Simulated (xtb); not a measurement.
# C5H15Sb (SbMe5): GFN2-xTB

Aim: a geometry optimisation of C5H15Sb (SbMe5). 

Program for the calculation: xtb 6.7.1.

## 1. Starting point

C5H15Sb has 21 atoms, charge 0, and is taken as a singlet. SMILES: `[CH3][Sb]([CH3])([CH3])([CH3])[CH3]`. All atoms were displaced at random from a relaxed shape. The run starts from this shape.

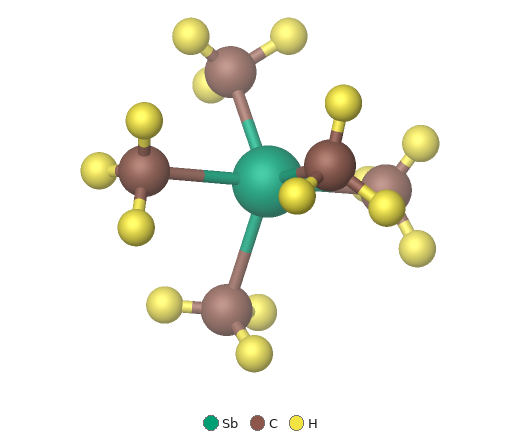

Viewed from a chosen angle; antimony teal, carbon brown, hydrogen yellow.

## 2. A geometry optimisation at GFN2-xTB

detailed.inp reads:

```
$chrg 0
$spin 0
$opt
   hessian=lindh-d2
$end
```

geom.xyz reads:

```xyz
21
C5H15Sb
Sb    -0.03621     0.02002    -0.07173
C     -0.01791     0.04611     2.23173
H      0.42863    -0.92659     2.61562
H     -0.98929     0.10570     2.51270
H      0.67922     0.78195     2.64123
C      0.11010    -0.00114    -2.17437
H     -0.98678     0.19205    -2.47570
H      0.39149    -0.94078    -2.61525
H      0.54961     0.74478    -2.55564
C      2.12131     0.11395     0.00830
H      2.57585    -0.46651     0.86451
H      2.43674     1.10029    -0.04137
H      2.58750    -0.56135    -0.79296
C     -1.03577     1.85628     0.08682
H     -0.91353     2.37358     0.90104
H     -2.15658     1.74938    -0.19087
H     -0.68437     2.46225    -0.78095
C     -1.11700    -1.98397     0.03887
H     -1.61229    -1.91902     0.90367
H     -0.30572    -2.74664    -0.02562
H     -1.66362    -1.92610    -0.85952
```

Run with:

```sh
$ xtb geom.xyz -o tight --input detailed.inp --gfn 2 --parallel 1 > run.log
```

The program printed:

```text
* xtb version 6.7.1
[...]
          :  # basis functions                  45          :
[...]
          :  # electrons                        40          :
[...]
          :  Hamiltonian                  GFN2-xTB          :
[...]
          :  net charge                          0          :
          :  unpaired electrons                  0          :
[...]
   *** convergence criteria satisfied after 15 iterations ***
[...]
   *** GEOMETRY OPTIMIZATION CONVERGED AFTER 15 ITERATIONS ***
[...]
   *** convergence criteria satisfied after 3 iterations ***
[...]
         ::                     SUMMARY                     ::
         :::::::::::::::::::::::::::::::::::::::::::::::::::::
         :: total energy             -20.444351873540 Eh    ::
         :: gradient norm              0.000518460526 Eh/a0 ::
         :: HOMO-LUMO gap              5.809669345574 eV    ::
         ::.................................................::
         :: SCC energy               -20.725433454260 Eh    ::
         :: -> isotropic ES            0.024409647989 Eh    ::
         :: -> anisotropic ES          0.008083927380 Eh    ::
         :: -> anisotropic XC          0.012043132610 Eh    ::
         :: -> dispersion             -0.014617914800 Eh    ::
         :: repulsion energy           0.281081580720 Eh    ::
         :: add. restraining           0.000000000000 Eh    ::
         :: total charge              -0.000000000000 e     ::
         :::::::::::::::::::::::::::::::::::::::::::::::::::::
[...]
        20        2.0000           -0.3340981              -9.0913 (HOMO)
        21                         -0.1205967              -3.2816 (LUMO)
[...]
     #   Z          covCN         q      C6AA      α(0)
     1  51 Sb       4.426     0.254   365.716    36.406
     2   6 C        3.649    -0.182    24.440     7.102
     3   1 H        0.925     0.031     2.568     2.506
     4   1 H        0.925     0.031     2.571     2.507
     5   1 H        0.925     0.031     2.568     2.506
     6   6 C        3.650    -0.183    24.446     7.102
     7   1 H        0.925     0.031     2.570     2.507
     8   1 H        0.925     0.031     2.570     2.507
     9   1 H        0.925     0.031     2.571     2.507
    10   6 C        3.665    -0.156    23.825     7.000
    11   1 H        0.926     0.045     2.389     2.417
    12   1 H        0.926     0.042     2.425     2.435
    13   1 H        0.926     0.044     2.390     2.418
    14   6 C        3.665    -0.156    23.823     7.000
[...]
     #   Z sym  total        # sym  WBO       # sym  WBO       # sym  WBO
 ---------------------------------------------------------------------------
     1  51 Sb   4.109 --    18 C    0.787    14 C    0.786    10 C    0.786
                             6 C    0.720     2 C    0.718
     2   6 C    3.967 --     4 H    0.969     5 H    0.969     3 H    0.969
                             1 Sb   0.718    14 C    0.110    10 C    0.110
                            18 C    0.109
     3   1 H    0.999 --     2 C    0.969
     4   1 H    0.999 --     2 C    0.969
     5   1 H    0.999 --     2 C    0.969
     6   6 C    3.967 --     8 H    0.969     9 H    0.969     7 H    0.969
                             1 Sb   0.720    10 C    0.109    18 C    0.108
                            14 C    0.108
     7   1 H    0.999 --     6 C    0.969
     8   1 H    0.999 --     6 C    0.969
[...]
molecular dipole:
                 x           y           z       tot (Debye)
 q only:       -0.000       0.001       0.003
   full:        0.001       0.003      -0.001       0.008
molecular quadrupole (traceless):
[...]
          | TOTAL ENERGY              -20.444351873540 Eh   |
          | GRADIENT NORM               0.000518460526 Eh/α |
          | HOMO-LUMO GAP               5.809669345574 eV   |
           -------------------------------------------------
[...]
```

Standard error:

```text
normal termination of xtb
```

Run time: 0.56 s. Hardware: 1 thread of Intel Xeon at 2.50GHz (Skylake/Cascade Lake), shared host.

Step by step:

```csv
step,energy from the first frame kept (eV)
0,0.0000
1,-1.6953
2,-1.9023
3,-1.9166
4,-1.9287
5,-1.9294
6,-1.9300
7,-1.9300
8,-1.9302
9,-1.9302
10,-1.9303
11,-1.9304
12,-1.9304
13,-1.9304
14,-1.9305
```

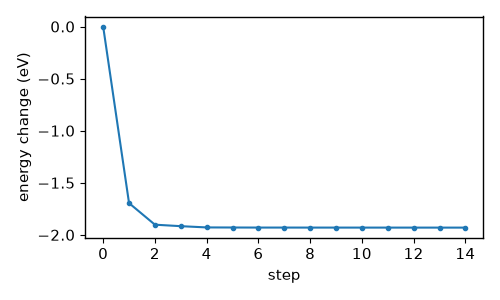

Energy along the run.

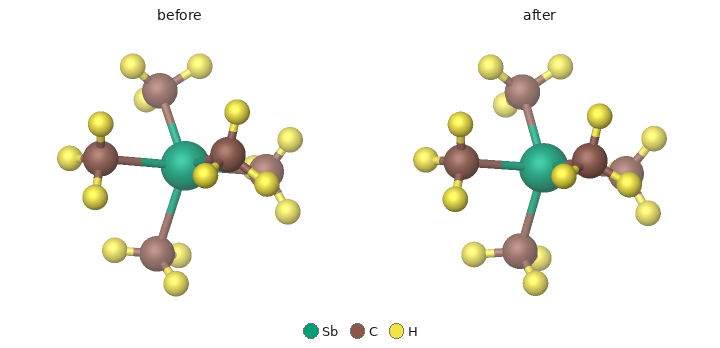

Before and after, at one scale.

After the run. Some bond lengths: Sb1–C2 2.229 Å, Sb1–C6 2.229 Å, Sb1–C10 2.171 Å, Sb1–C14 2.171 Å, Sb1–C18 2.171 Å, C2–H3 1.088 Å, C2–H4 1.088 Å, C2–H5 1.088 Å, C6–H7 1.088 Å, C6–H8 1.088 Å, C6–H9 1.088 Å, C10–H11 1.083 Å, C10–H12 1.084 Å, C10–H13 1.083 Å, C14–H15 1.083 Å, C14–H16 1.084 Å. Some angles: C2–Sb1–C6 180.0°, C2–Sb1–C10 90.1°, C2–Sb1–C14 90.3°, C2–Sb1–C18 90.1°, C6–Sb1–C10 89.9°, C6–Sb1–C14 89.7°, C6–Sb1–C18 89.9°, C10–Sb1–C14 120.1°, C10–Sb1–C18 119.9°, C14–Sb1–C18 120.0°.

## 3. Summary of results

At GFN2-xTB:

| quantity | value |
| --- | --- |
| total energy at the end | -20.44435 Eh |
| dipole moment | 0.01 D |
| HOMO energy | -9.09 eV |
| LUMO energy | -3.28 eV |
| HOMO–LUMO gap | 5.81 eV |
| dispersion energy | -38.38 kJ/mol |
| mean polarisability (D4 model) | 108.5 bohr³ |

What this shows: At the final geometry: Some bond lengths: Sb1–C2 2.229 Å, Sb1–C6 2.229 Å, Sb1–C10 2.171 Å, Sb1–C14 2.171 Å, Sb1–C18 2.171 Å, C2–H3 1.088 Å, C2–H4 1.088 Å, C2–H5 1.088 Å, C6–H7 1.088 Å, C6–H8 1.088 Å, C6–H9 1.088 Å, C10–H11 1.083 Å, C10–H12 1.084 Å, C10–H13 1.083 Å, C14–H15 1.083 Å, C14–H16 1.084 Å. Some angles: C2–Sb1–C6 180.0°, C2–Sb1–C10 90.1°, C2–Sb1–C14 90.3°, C2–Sb1–C18 90.1°, C6–Sb1–C10 89.9°, C6–Sb1–C14 89.7°, C6–Sb1–C18 89.9°, C10–Sb1–C14 120.1°, C10–Sb1–C18 119.9°, C14–Sb1–C18 120.0°. The optimisation took 15 steps and changed the energy by -1.930 eV.
